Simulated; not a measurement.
## Run report: C₈H₁₈, geometry relaxation

System: C₈H₁₈, SMILES CCC(C)(C)C(C)C.
Method: HF/6-31G, RHF.

The geometry comes from this level: PBE0-D4/def2-TZVP. Figures and captions count atoms from 1; the log counts them from 0 in places.

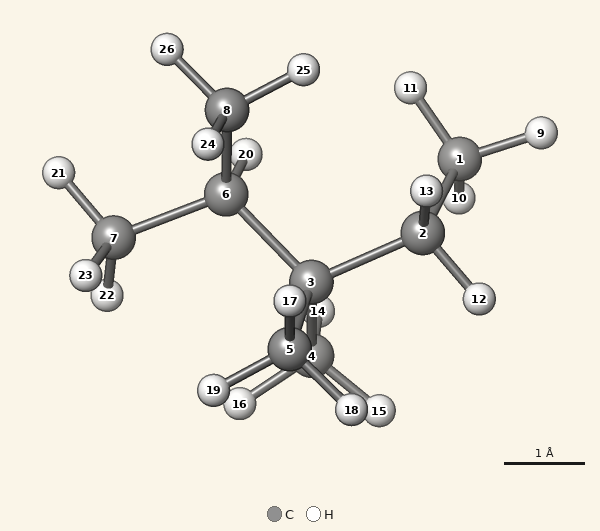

*The starting structure (ball-and-stick view, seen at a tilt; atoms are numbered from 1 in the order of the input).*

Bond lengths as drawn: C–C 1.52 to 1.55 Å and C–H 1.09 to 1.10 Å.

Summary

```json
{"quantity": "outcome", "value": "converged"}
{"quantity": "total energy", "value": "−313.296933 hartree"}
{"quantity": "basis functions", "value": "108"}
{"quantity": "largest force", "value": "0.002 eV/Å"}
{"quantity": "SCF solution under orbital rotations", "value": "stable"}
{"quantity": "dipole moment", "value": "0.07 D"}
{"quantity": "hardware", "value": "1 thread of Arm Neoverse V1, 24 GiB of memory available, shared host"}
{"quantity": "wall time", "value": "45 s"}
{"quantity": "peak memory", "value": "0.32 GiB"}
```

The input
```yaml
crystal:
  periodic: [false, false, false]
  atoms:
    - {symbol: C, position_ang: [0.951200, -1.840700, -1.366100]}
    - {symbol: C, position_ang: [0.297800, -1.607200, -0.014000]}
    - {symbol: C, position_ang: [-0.482200, -0.290600, 0.155500]}
    - {symbol: C, position_ang: [-1.688000, -0.306000, -0.785400]}
    - {symbol: C, position_ang: [-0.996900, -0.249600, 1.593200]}
    - {symbol: C, position_ang: [0.416100, 0.931600, -0.168100]}
    - {symbol: C, position_ang: [-0.294100, 2.271500, -0.006800]}
    - {symbol: C, position_ang: [1.720000, 0.958700, 0.620800]}
    - {symbol: H, position_ang: [1.422100, -2.826100, -1.396400]}
    - {symbol: H, position_ang: [0.225400, -1.802500, -2.181700]}
    - {symbol: H, position_ang: [1.728700, -1.103700, -1.580000]}
    - {symbol: H, position_ang: [-0.402100, -2.426200, 0.188000]}
    - {symbol: H, position_ang: [1.058600, -1.673800, 0.770400]}
    - {symbol: H, position_ang: [-1.387300, -0.225300, -1.833100]}
    - {symbol: H, position_ang: [-2.250400, -1.236800, -0.668400]}
    - {symbol: H, position_ang: [-2.374500, 0.515900, -0.574300]}
    - {symbol: H, position_ang: [-0.179400, -0.256400, 2.318300]}
    - {symbol: H, position_ang: [-1.617700, -1.127500, 1.793500]}
    - {symbol: H, position_ang: [-1.611000, 0.633700, 1.781000]}
    - {symbol: H, position_ang: [0.678400, 0.838800, -1.229500]}
    - {symbol: H, position_ang: [0.359900, 3.082700, -0.336600]}
    - {symbol: H, position_ang: [-1.210800, 2.333100, -0.595200]}
    - {symbol: H, position_ang: [-0.549000, 2.468100, 1.038000]}
    - {symbol: H, position_ang: [1.536700, 1.047500, 1.695100]}
    - {symbol: H, position_ang: [2.328700, 0.067800, 0.457600]}
    - {symbol: H, position_ang: [2.319800, 1.823000, 0.324400]}
basis:
  gaussian: {orbitals: 6-31G}
hamiltonian: {xc: hf}
relax: {}
```

Launch command:
```bash
dft run input.yaml --threads 1 --pin off --max-ram 2610MiB --events-out events.jsonl --progress --plain --runs-dir runs
```

What the program printed
```
The last accepted step is kept in runs//last_step.txt (removed where the run ends without a failure and the disk answers)
Functional definition: HF
  name "HF"
  exchange = exact_x
  correlation = 0
1710 factors; integrals over basis functions are off by at most 1.4e-4 eV
mean field evaluation 1: about -8521.0953 eV, gradient 3.7e1 eV
mean field evaluation 2: about -8521.0964 eV, gradient 3.7e1 eV
mean field evaluation 4: about -8525.1478 eV, gradient 3.7e0 eV
mean field evaluation 8: about -8525.1887 eV, gradient 7.7e-3 eV
mean field -8525.18867662 eV, -313.2949052853 hartree, gradient 1.6e-5 eV, S^2 0.000000; 0 other end points of the search recorded, 0 dependent functions left out
the calculation of the forces begins
reference -8525.18867662 eV, -313.2949052853 hartree; 33, 33 occupied and 75, 75 virtual orbitals, 1710 factors
relax step   1: F+E_penalty+E_count = -8525.18867662 eV  Δ(F+E_penalty+E_count) = +0.000e0 eV  max|allowed force component| = 6.865e-1 eV/Å  Δτ_max = 0.0000 Å  (28 SCF iters, accepted)
these checks for a lower state are left out or cut short: starts, cluster_reference, orbital_swaps, neighbouring_geometries, increment
1710 factors; integrals over basis functions are off by at most 1.4e-4 eV
mean field evaluation 16: about -8525.2345 eV, gradient 3.0e-5 eV
mean field -8525.23450075 eV, -313.2965892910 hartree, gradient 3.0e-5 eV, S^2 0.000000; 0 other end points of the search recorded, 0 dependent functions left out
the calculation of the forces begins
reference -8525.23450075 eV, -313.2965892910 hartree; 33, 33 occupied and 75, 75 virtual orbitals, 1710 factors
relax step   2: F+E_penalty+E_count = -8525.23450075 eV  Δ(F+E_penalty+E_count) = -4.582e-2 eV  max|allowed force component| = 3.094e-1 eV/Å  Δτ_max = 0.0794 Å  (26 SCF iters, accepted)
these checks for a lower state are left out or cut short: starts, cluster_reference, orbital_swaps, neighbouring_geometries, increment
1710 factors; integrals over basis functions are off by at most 1.4e-4 eV
mean field -8525.24274568 eV, -313.2968922867 hartree, gradient 3.3e-5 eV, S^2 0.000000; 0 other end points of the search recorded, 0 dependent functions left out
the calculation of the forces begins
reference -8525.24274568 eV, -313.2968922867 hartree; 33, 33 occupied and 75, 75 virtual orbitals, 1710 factors
relax step   3: F+E_penalty+E_count = -8525.24274568 eV  Δ(F+E_penalty+E_count) = -8.245e-3 eV  max|allowed force component| = 8.226e-2 eV/Å  Δτ_max = 0.0279 Å  (21 SCF iters, accepted)
these checks for a lower state are left out or cut short: starts, cluster_reference, orbital_swaps, neighbouring_geometries, increment
1710 factors; integrals over basis functions are off by at most 1.4e-4 eV
mean field -8525.24366153 eV, -313.2969259437 hartree, gradient 3.0e-5 eV, S^2 0.000000; 0 other end points of the search recorded, 0 dependent functions left out
the calculation of the forces begins
reference -8525.24366153 eV, -313.2969259437 hartree; 33, 33 occupied and 75, 75 virtual orbitals, 1710 factors
relax step   4: F+E_penalty+E_count = -8525.24366153 eV  Δ(F+E_penalty+E_count) = -9.159e-4 eV  max|allowed force component| = 3.103e-2 eV/Å  Δτ_max = 0.0108 Å  (21 SCF iters, accepted)
these checks for a lower state are left out or cut short: starts, cluster_reference, orbital_swaps, neighbouring_geometries, increment
1710 factors; integrals over basis functions are off by at most 1.4e-4 eV
mean field -8525.24386341 eV, -313.2969333623 hartree, gradient 3.0e-5 eV, S^2 0.000000; 0 other end points of the search recorded, 0 dependent functions left out
the calculation of the forces begins
reference -8525.24386341 eV, -313.2969333623 hartree; 33, 33 occupied and 75, 75 virtual orbitals, 1710 factors
relax step   5: F+E_penalty+E_count = -8525.24386341 eV  Δ(F+E_penalty+E_count) = -2.019e-4 eV  max|allowed force component| = 1.792e-3 eV/Å  Δτ_max = 0.0067 Å  (21 SCF iters, accepted)
1710 factors; integrals over basis functions are off by at most 1.4e-4 eV
mean field evaluation 32: about -8525.2460 eV, gradient 5.1e-2 eV
```

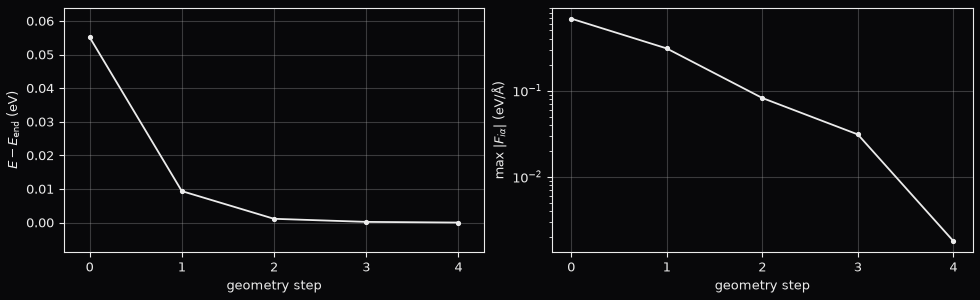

*Progress of the relaxation, step by step (the first geometry is step 0 here and step 1 in the log).*

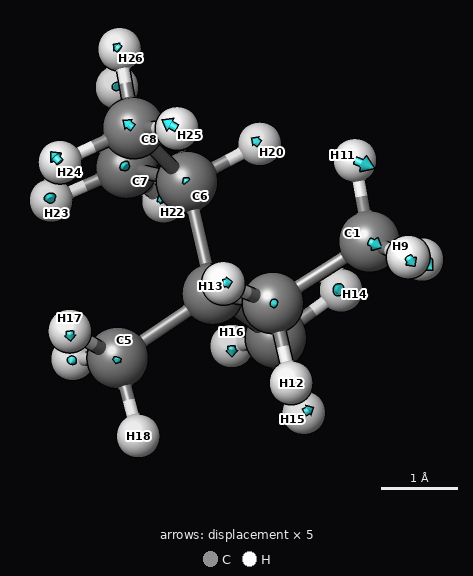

*The starting structure with the displacements as teal arrows, magnified 5 times (ball-and-stick view, seen at a tilt). The two geometries are laid on each other by the best rigid fit.*

Over 4 geometry steps the energy falls by 0.055 eV. Largest force component: 0.69 eV/Å at the start, 0.0018 eV/Å at the end. The atom that moves furthest after the best rigid fit is H11 (0.062 Å). Largest moves by element: H 0.062 Å, C 0.043 Å. Among the contacts that change: C2–C3 1.540 → 1.555 Å, C3–C4 1.530 → 1.545 Å, C3–C6 1.551 → 1.566 Å, C6–C8 1.524 → 1.539 Å. (Atoms are counted from 1 in the order of the input.)

```
mean field -8525.24386341 eV, -313.2969333623 hartree, gradient 3.0e-5 eV, S^2 0.000000; 1 other end points of the search recorded, 0 dependent functions left out
the calculation of the forces begins
reference -8525.24386341 eV, -313.2969333623 hartree; 33, 33 occupied and 75, 75 virtual orbitals, 1710 factors
Total energy: -8525.24386341 eV, -313.2969333623 hartree
Atom 0 at     0.948275    -1.878472    -1.385465 Å, force    -0.000580     0.001731     0.000148 eV/Å
Atom 1 at     0.302731    -1.623919    -0.018278 Å, force    -0.000157     0.000569    -0.000696 eV/Å
Atom 2 at    -0.480666    -0.291642     0.155469 Å, force    -0.000686    -0.000927     0.000338 eV/Å
Atom 3 at    -1.699361    -0.304887    -0.793886 Å, force     0.000186     0.000186    -0.000722 eV/Å
Atom 4 at    -1.005343    -0.260478     1.606064 Å, force    -0.000047    -0.000421    -0.000684 eV/Å
Atom 5 at     0.423471     0.945993    -0.164006 Å, force     0.000372     0.000933    -0.000398 eV/Å
Atom 6 at    -0.295630     2.298410    -0.005546 Å, force     0.000721    -0.000082     0.000223 eV/Å
Atom 7 at     1.735833     0.987128     0.638547 Å, force    -0.000207     0.000375     0.001792 eV/Å
Atom 8 at     1.410800    -2.859807    -1.399339 Å, force     0.000647    -0.001267    -0.000108 eV/Å
Atom 9 at     0.220313    -1.853166    -2.187712 Å, force    -0.000609    -0.000185     0.000198 eV/Å
Atom 10 at     1.721156    -1.154709    -1.614653 Å, force    -0.000807    -0.000479    -0.000889 eV/Å
Atom 11 at    -0.392608    -2.433589     0.188753 Å, force    -0.000052    -0.000594     0.000916 eV/Å
Atom 12 at     1.066898    -1.689239     0.749302 Å, force     0.000053    -0.000424    -0.000043 eV/Å
Atom 13 at    -1.404060    -0.195013    -1.831245 Å, force     0.000569     0.001164    -0.000087 eV/Å
Atom 14 at    -2.240597    -1.240795    -0.698784 Å, force     0.000657    -0.000315    -0.000046 eV/Å
Atom 15 at    -2.393447     0.493276    -0.562529 Å, force    -0.000706    -0.000549     0.001081 eV/Å
Atom 16 at    -0.197310    -0.277611     2.328011 Å, force     0.001350    -0.000428     0.000428 eV/Å
Atom 17 at    -1.628181    -1.129370     1.793845 Å, force    -0.001173     0.000221    -0.000050 eV/Å
Atom 18 at    -1.609427     0.618186     1.796457 Å, force     0.000640    -0.000143    -0.000207 eV/Å
Atom 19 at     0.692349     0.859330    -1.214027 Å, force    -0.000400     0.000301     0.000236 eV/Å
Atom 20 at     0.355899     3.099871    -0.337908 Å, force    -0.000122    -0.000034    -0.000520 eV/Å
Atom 21 at    -1.202657     2.356848    -0.592762 Å, force     0.000232    -0.000639    -0.000662 eV/Å
Atom 22 at    -0.549733     2.497851     1.029366 Å, force    -0.000101     0.000181    -0.000773 eV/Å
Atom 23 at     1.550306     1.085819     1.702373 Å, force    -0.000513     0.000114     0.000125 eV/Å
Atom 24 at     2.344331     0.105577     0.485022 Å, force     0.000221     0.000305     0.000461 eV/Å
Atom 25 at     2.326660     1.844409     0.333134 Å, force     0.000513     0.000406    -0.000061 eV/Å
Dipole moment:     0.006529    -0.005509    -0.010496 e Å
```

Trajectory as extended XYZ (Å, eV, eV/Å), 5 frames, from step=1 to step=5
```
26
Properties=species:S:1:pos:R:3:forces:R:3 step=1 energy=-8525.18868
C     0.9512   -1.8407   -1.3661    0.2946  -0.1227  -0.5918
C     0.2978   -1.6072   -0.0140    0.0662  -0.5329   0.5434
C    -0.4822   -0.2906    0.1555    0.0321   0.0346  -0.0127
C    -1.6880   -0.3060   -0.7854   -0.5933  -0.0070  -0.4320
C    -0.9969   -0.2496    1.5932   -0.2606   0.0037   0.6865
C     0.4161    0.9316   -0.1681    0.1357  -0.0615  -0.6052
C    -0.2941    2.2715   -0.0068   -0.3083   0.6343   0.0873
C     1.7200    0.9587    0.6208    0.6153   0.0469   0.3732
H     1.4221   -2.8261   -1.3964   -0.1175   0.2442   0.0013
H     0.2254   -1.8025   -2.1817    0.2316  -0.0373   0.2192
H     1.7287   -1.1037   -1.5800   -0.2169  -0.2586   0.0372
H    -0.4021   -2.4262    0.1880    0.2155   0.1930  -0.0736
H     1.0586   -1.6738    0.7704   -0.2267  -0.0268  -0.2524
H    -1.3873   -0.2253   -1.8331   -0.1287  -0.0158   0.2973
H    -2.2504   -1.2368   -0.6684    0.1325   0.2599  -0.0569
H    -2.3745    0.5159   -0.5743    0.1691  -0.2715  -0.0793
H    -0.1794   -0.2564    2.3183   -0.2769   0.0008  -0.1860
H    -1.6177   -1.1275    1.7935    0.1534   0.2451  -0.0226
H    -1.6110    0.6337    1.7810    0.1710  -0.2831  -0.0206
H     0.6784    0.8388   -1.2295   -0.0651   0.0784   0.3188
H     0.3599    3.0827   -0.3366   -0.1865  -0.1960   0.0748
H    -1.2108    2.3331   -0.5952    0.2896   0.0267   0.1778
H    -0.5490    2.4681    1.0380    0.0696  -0.0185  -0.3156
H     1.5367    1.0475    1.6951    0.0906  -0.0158  -0.3077
H     2.3287    0.0678    0.4576   -0.1545   0.3156   0.0610
H     2.3198    1.8230    0.3244   -0.1318  -0.2357   0.0785
26
Properties=species:S:1:pos:R:3:forces:R:3 step=2 energy=-8525.23450
C     0.9551   -1.8891   -1.3773    0.0895   0.0434  -0.2447
C     0.2946   -1.6227   -0.0245    0.0960  -0.2128   0.2409
C    -0.4810   -0.2901    0.1541   -0.0517   0.0106   0.0240
C    -1.7000   -0.3065   -0.7874   -0.1994   0.0499  -0.2193
C    -1.0101   -0.2704    1.5988   -0.0484   0.0112   0.2794
C     0.4185    0.9516   -0.1581    0.1131  -0.0192  -0.3094
C    -0.2873    2.3053    0.0010   -0.2134   0.1954   0.0732
C     1.7368    1.0004    0.6259    0.2024  -0.0742   0.1927
H     1.4054   -2.8783   -1.3882   -0.0435   0.0549   0.0430
H     0.2418   -1.8547   -2.1950    0.0197   0.0059   0.0595
H     1.7450   -1.1785   -1.6008   -0.0612  -0.0236   0.0352
H    -0.4076   -2.4315    0.1758    0.0206   0.0830  -0.0273
H     1.0481   -1.7037    0.7557   -0.0162   0.0517  -0.0591
H    -1.4131   -0.2012   -1.8299    0.0065  -0.0091   0.0689
H    -2.2455   -1.2422   -0.6882    0.0680   0.0584   0.0089
H    -2.3983    0.4920   -0.5602    0.0676  -0.0268   0.0068
H    -0.2070   -0.2829    2.3293   -0.0191   0.0094  -0.0594
H    -1.6260   -1.1471    1.7850    0.0413   0.0467  -0.0394
H    -1.6273    0.5999    1.7962    0.0517  -0.0253  -0.0469
H     0.6809    0.8706   -1.2131   -0.0122  -0.0319   0.0671
H     0.3675    3.1062   -0.3323   -0.0123  -0.0784   0.0072
H    -1.1969    2.3763   -0.5841    0.0339  -0.0355   0.0279
H    -0.5389    2.5121    1.0374    0.0117  -0.0386  -0.0523
H     1.5676    1.0918    1.6953   -0.0186  -0.0119  -0.0627
H     2.3574    0.1268    0.4629   -0.0606   0.0144  -0.0027
H     2.3202    1.8656    0.3218   -0.0655  -0.0478  -0.0112
26
Properties=species:S:1:pos:R:3:forces:R:3 step=3 energy=-8525.24275
C     0.9544   -1.8792   -1.3815    0.0313   0.0012  -0.0793
C     0.3025   -1.6217   -0.0196   -0.0194  -0.0627   0.0615
C    -0.4829   -0.2911    0.1548    0.0447   0.0275  -0.0147
C    -1.7008   -0.3015   -0.7940   -0.0656  -0.0311  -0.0346
C    -1.0056   -0.2610    1.6053   -0.0380  -0.0007   0.0611
C     0.4209    0.9467   -0.1647   -0.0066  -0.0313  -0.0252
C    -0.2975    2.2976   -0.0023   -0.0113   0.0823   0.0161
C     1.7354    0.9841    0.6325    0.0625   0.0271   0.0468
H     1.4122   -2.8630   -1.3933   -0.0045  -0.0018   0.0142
H     0.2340   -1.8516   -2.1907   -0.0181   0.0060   0.0154
H     1.7339   -1.1617   -1.6095   -0.0118   0.0109   0.0216
H    -0.3927   -2.4324    0.1855   -0.0102   0.0068  -0.0134
H     1.0626   -1.6913    0.7525   -0.0063   0.0299  -0.0156
H    -1.4088   -0.1986   -1.8333    0.0291   0.0002   0.0123
H    -2.2485   -1.2333   -0.6953    0.0103  -0.0114   0.0067
H    -2.3933    0.5001   -0.5688    0.0204   0.0040   0.0223
H    -0.1994   -0.2725    2.3296    0.0201  -0.0009  -0.0239
H    -1.6241   -1.1322    1.7974    0.0014  -0.0086  -0.0206
H    -1.6153    0.6134    1.7977    0.0036   0.0120  -0.0208
H     0.6861    0.8620   -1.2164   -0.0025  -0.0037   0.0182
H     0.3521    3.1000   -0.3357    0.0160  -0.0001  -0.0045
H    -1.2065    2.3609   -0.5859    0.0013  -0.0282  -0.0085
H    -0.5492    2.5000    1.0329    0.0094  -0.0258   0.0024
H     1.5576    1.0798    1.6983   -0.0250  -0.0001  -0.0096
H     2.3463    0.1047    0.4759   -0.0234  -0.0110  -0.0178
H     2.3264    1.8419    0.3288   -0.0077   0.0097  -0.0102
26
Properties=species:S:1:pos:R:3:forces:R:3 step=4 energy=-8525.24366
C     0.9502   -1.8765   -1.3837    0.0163  -0.0159  -0.0300
C     0.3020   -1.6234   -0.0182   -0.0030  -0.0036   0.0171
C    -0.4819   -0.2916    0.1551    0.0186   0.0033  -0.0027
C    -1.6997   -0.3055   -0.7944   -0.0260  -0.0021  -0.0132
C    -1.0056   -0.2597    1.6056   -0.0171   0.0034   0.0215
C     0.4227    0.9460   -0.1650   -0.0133  -0.0178   0.0081
C    -0.2957    2.2979   -0.0035   -0.0048   0.0310  -0.0022
C     1.7357    0.9850    0.6357    0.0274   0.0094   0.0149
H     1.4106   -2.8588   -1.3979    0.0012  -0.0027   0.0005
H     0.2255   -1.8490   -2.1888   -0.0085   0.0003   0.0076
H     1.7257   -1.1550   -1.6114   -0.0034   0.0050   0.0108
H    -0.3929   -2.4338    0.1875   -0.0046   0.0030  -0.0057
H     1.0644   -1.6898    0.7512    0.0020   0.0059  -0.0045
H    -1.4049   -0.2014   -1.8324    0.0102   0.0023   0.0018
H    -2.2443   -1.2391   -0.6958    0.0051  -0.0061   0.0041
H    -2.3925    0.4951   -0.5679    0.0026   0.0053   0.0091
H    -0.1981   -0.2719    2.3282    0.0099  -0.0025  -0.0063
H    -1.6253   -1.1301    1.7967   -0.0007  -0.0045  -0.0085
H    -1.6132    0.6167    1.7954   -0.0005   0.0053  -0.0068
H     0.6897    0.8599   -1.2155   -0.0008   0.0028   0.0022
H     0.3548    3.1000   -0.3361    0.0070  -0.0007  -0.0020
H    -1.2038    2.3587   -0.5886   -0.0037  -0.0105  -0.0069
H    -0.5484    2.4978    1.0317    0.0051  -0.0103   0.0042
H     1.5532    1.0819    1.7003   -0.0114   0.0017  -0.0018
H     2.3446    0.1041    0.4806   -0.0048  -0.0065  -0.0072
H     2.3271    1.8423    0.3315   -0.0028   0.0044  -0.0041
26
Properties=species:S:1:pos:R:3:forces:R:3 step=5 energy=-8525.24386
C     0.9483   -1.8785   -1.3855   -0.0006   0.0017   0.0001
C     0.3027   -1.6239   -0.0183   -0.0002   0.0006  -0.0007
C    -0.4807   -0.2916    0.1555   -0.0007  -0.0009   0.0003
C    -1.6994   -0.3049   -0.7939    0.0002   0.0002  -0.0007
C    -1.0053   -0.2605    1.6061    0.0000  -0.0004  -0.0007
C     0.4235    0.9460   -0.1640    0.0004   0.0009  -0.0004
C    -0.2956    2.2984   -0.0055    0.0007  -0.0001   0.0002
C     1.7358    0.9871    0.6385   -0.0002   0.0004   0.0018
H     1.4108   -2.8598   -1.3993    0.0006  -0.0013  -0.0001
H     0.2203   -1.8532   -2.1877   -0.0006  -0.0002   0.0002
H     1.7212   -1.1547   -1.6147   -0.0008  -0.0005  -0.0009
H    -0.3926   -2.4336    0.1888   -0.0001  -0.0006   0.0009
H     1.0669   -1.6892    0.7493    0.0001  -0.0004   0.0000
H    -1.4041   -0.1950   -1.8312    0.0006   0.0012  -0.0001
H    -2.2406   -1.2408   -0.6988    0.0007  -0.0003   0.0000
H    -2.3934    0.4933   -0.5625   -0.0007  -0.0005   0.0011
H    -0.1973   -0.2776    2.3280    0.0014  -0.0004   0.0004
H    -1.6282   -1.1294    1.7938   -0.0012   0.0002  -0.0001
H    -1.6094    0.6182    1.7965    0.0006  -0.0001  -0.0002
H     0.6923    0.8593   -1.2140   -0.0004   0.0003   0.0002
H     0.3559    3.0999   -0.3379   -0.0001   0.0000  -0.0005
H    -1.2027    2.3568   -0.5928    0.0002  -0.0006  -0.0007
H    -0.5497    2.4979    1.0294   -0.0001   0.0002  -0.0008
H     1.5503    1.0858    1.7024   -0.0005   0.0001   0.0001
H     2.3443    0.1056    0.4850    0.0002   0.0003   0.0005
H     2.3267    1.8444    0.3331    0.0005   0.0004  -0.0001
```

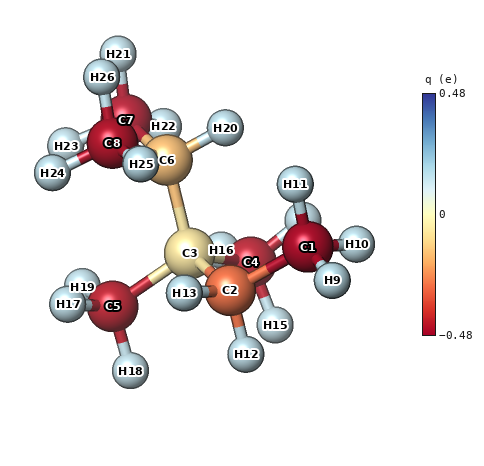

*Mulliken charges, as the colour of each atom (ball-and-stick view, seen at a tilt; atoms are numbered from 1 in the order of the input).*

By element: C −0.46 to −0.06 and H +0.15 to +0.16 e.
